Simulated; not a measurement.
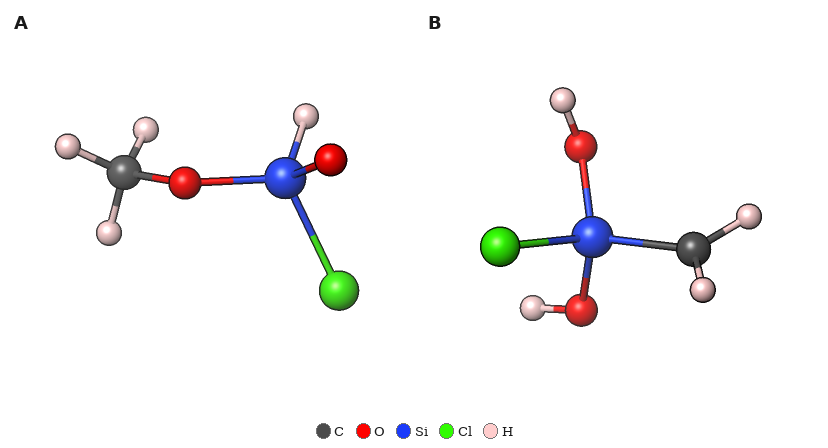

2 stationary structures of one formula. The species is neutral and a spin doublet. Geometries: PBE0-D4/def2-TZVP. Electronic energies: UHF-CCSD(T) (frozen core)/def2-TZVPP, without zero-point energy. No frequency run is at hand to confirm each as a minimum. Each is one conformer, not always the lowest.

**Are they conformers, stereoisomers or constitutional isomers?**

They are constitutional isomers of CH4ClO2Si: A `CO[Si@@H]([O])Cl`, B `[CH2][Si](O)(O)Cl`.

**Which is lowest in energy, and by how much?**

B is lowest; A lies 45.5 kcal/mol above it.

Of two timed runs behind this (CCSD(T)/def2-TZVPP single point), the shorter needed 8 s of wall time and the longer 12 s, on one NVIDIA H100 GPU, with 2 threads of AMD EPYC 7R13. Shared hosts and GPUs; development build.
